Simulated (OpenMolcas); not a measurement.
# Excited-state calculation of CCl$_{5}$CuN (charge −4) (part 4 of 4)

CCl$_{5}$CuN, charge −4, multiplicity 2; MC-PDFT (tBLYP)/ANO-R1, sfX2C (OpenMolcas 26.06). The geometry comes from this level: GFN2-xTB.

Geometry of the input (Å):
```
Cu 0.0086  0.0254  -0.4050
C  0.0030  0.0031  1.4513
N  -0.0030  -0.0067  2.6069
Cl -0.0103  -0.0152  -2.6276
Cl 2.5783  -0.0201  -0.2632
Cl -2.5810  0.0270  -0.2395
Cl 0.0258  2.5742  -0.2835
Cl -0.0214  -2.5877  -0.2393
```

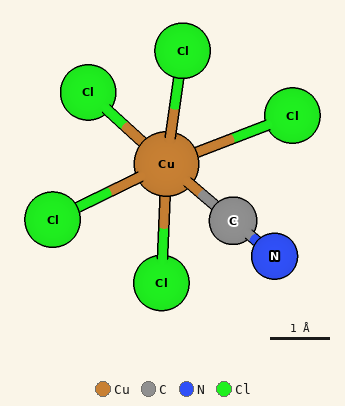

Fig. 1: The structure (ball-and-stick view, seen at a tilt). Sticks mark near contacts.

Output, continued
```
      Integrated total density:                                                131.000
      Integrated alpha density before functional transformation:                66.000
      Integrated  beta density before functional transformation:                65.000
      Integrated alpha density  after functional transformation:                66.000
      Integrated  beta density  after functional transformation:                65.000
      Integrated alpha tau     before functional transformation:                 0.000
      Integrated  beta tau     before functional transformation:                 0.000
      Integrated alpha tau      after functional transformation:                 0.000
      Integrated  beta tau      after functional transformation:                 0.000
      NOTE:
      Densities after transformation are intermediate quantities
      and should not be interpreted as real spin densities

      Exchange energy scaling factor                                          1.000000
      Correlation energy scaling factor                                       1.000000

      Integrated alpha exchange energy                                     -109.753238
      Integrated beta  exchange energy                                     -108.404937
      Integrated  correlation   energy                                       -5.483999

      Nuclear Repulsion energy                                           1187.43785464
      CASSCF contribution energy                                        -3831.83432170
      On-top energy                                                      -223.64217343

      Total MCPDFT energy for state   2                                 -4055.47649513
--

++    MC-PDFT RESULTS, STATE 0003
      ---------------------------

      MCSCF reference energy                                            -4049.80427209

      Integrated total density:                                                131.000
      Integrated alpha density before functional transformation:                66.000
      Integrated  beta density before functional transformation:                65.000
      Integrated alpha density  after functional transformation:                66.000
      Integrated  beta density  after functional transformation:                65.000
      Integrated alpha tau     before functional transformation:                 0.000
      Integrated  beta tau     before functional transformation:                 0.000
      Integrated alpha tau      after functional transformation:                 0.000
      Integrated  beta tau      after functional transformation:                 0.000
      NOTE:
      Densities after transformation are intermediate quantities
      and should not be interpreted as real spin densities

      Exchange energy scaling factor                                          1.000000
      Correlation energy scaling factor                                       1.000000

      Integrated alpha exchange energy                                     -109.754158
      Integrated beta  exchange energy                                     -108.418698
      Integrated  correlation   energy                                       -5.483864

      Nuclear Repulsion energy                                           1187.43785464
      CASSCF contribution energy                                        -3831.80634758
      On-top energy                                                      -223.65672064

      Total MCPDFT energy for state   3                                 -4055.46306822
--

++    MC-PDFT RESULTS, STATE 0004
      ---------------------------

      MCSCF reference energy                                            -4049.80425998

      Integrated total density:                                                131.000
      Integrated alpha density before functional transformation:                66.000
      Integrated  beta density before functional transformation:                65.000
      Integrated alpha density  after functional transformation:                66.000
      Integrated  beta density  after functional transformation:                65.000
      Integrated alpha tau     before functional transformation:                 0.000
      Integrated  beta tau     before functional transformation:                 0.000
      Integrated alpha tau      after functional transformation:                 0.000
      Integrated  beta tau      after functional transformation:                 0.000
      NOTE:
      Densities after transformation are intermediate quantities
      and should not be interpreted as real spin densities

      Exchange energy scaling factor                                          1.000000
      Correlation energy scaling factor                                       1.000000

      Integrated alpha exchange energy                                     -109.754160
      Integrated beta  exchange energy                                     -108.418684
      Integrated  correlation   energy                                       -5.483864

      Nuclear Repulsion energy                                           1187.43785464
      CASSCF contribution energy                                        -3831.80634315
      On-top energy                                                      -223.65670787

      Total MCPDFT energy for state   4                                 -4055.46305101
--

++    MC-PDFT RESULTS, STATE 0005
      ---------------------------

      MCSCF reference energy                                            -4049.80225783

      Integrated total density:                                                131.000
      Integrated alpha density before functional transformation:                66.000
      Integrated  beta density before functional transformation:                65.000
      Integrated alpha density  after functional transformation:                66.000
      Integrated  beta density  after functional transformation:                65.000
      Integrated alpha tau     before functional transformation:                 0.000
      Integrated  beta tau     before functional transformation:                 0.000
      Integrated alpha tau      after functional transformation:                 0.000
      Integrated  beta tau      after functional transformation:                 0.000
      NOTE:
      Densities after transformation are intermediate quantities
      and should not be interpreted as real spin densities

      Exchange energy scaling factor                                          1.000000
      Correlation energy scaling factor                                       1.000000

      Integrated alpha exchange energy                                     -109.754414
      Integrated beta  exchange energy                                     -108.414926
      Integrated  correlation   energy                                       -5.484025

      Nuclear Repulsion energy                                           1187.43785464
      CASSCF contribution energy                                        -3831.80651609
      On-top energy                                                      -223.65336440

      Total MCPDFT energy for state   5                                 -4055.45988049
--

::    MCPDFT root number  1 Total energy:  -4055.51438852
::    MCPDFT root number  2 Total energy:  -4055.47649513
::    MCPDFT root number  3 Total energy:  -4055.46306822
::    MCPDFT root number  4 Total energy:  -4055.46305101
::    MCPDFT root number  5 Total energy:  -4055.45988049

--- Stop Module: mcpdft /rc=_RC_ALL_IS_WELL_ ---
--- Module mcpdft spent 11 seconds ---

.##################.
.# Happy landing! #.
.##################.

    Timing: Wall=34.74 User=32.95 System=1.72
```

Summary

```csv
quantity,value
outcome,converged
total energy,−4055.514389 hartree
basis functions,149
wall time,35 s
peak memory,0.14 GiB
```

Hardware used: one thread of Intel Xeon 6975P-C (Granite Rapids). The host was shared with other jobs.
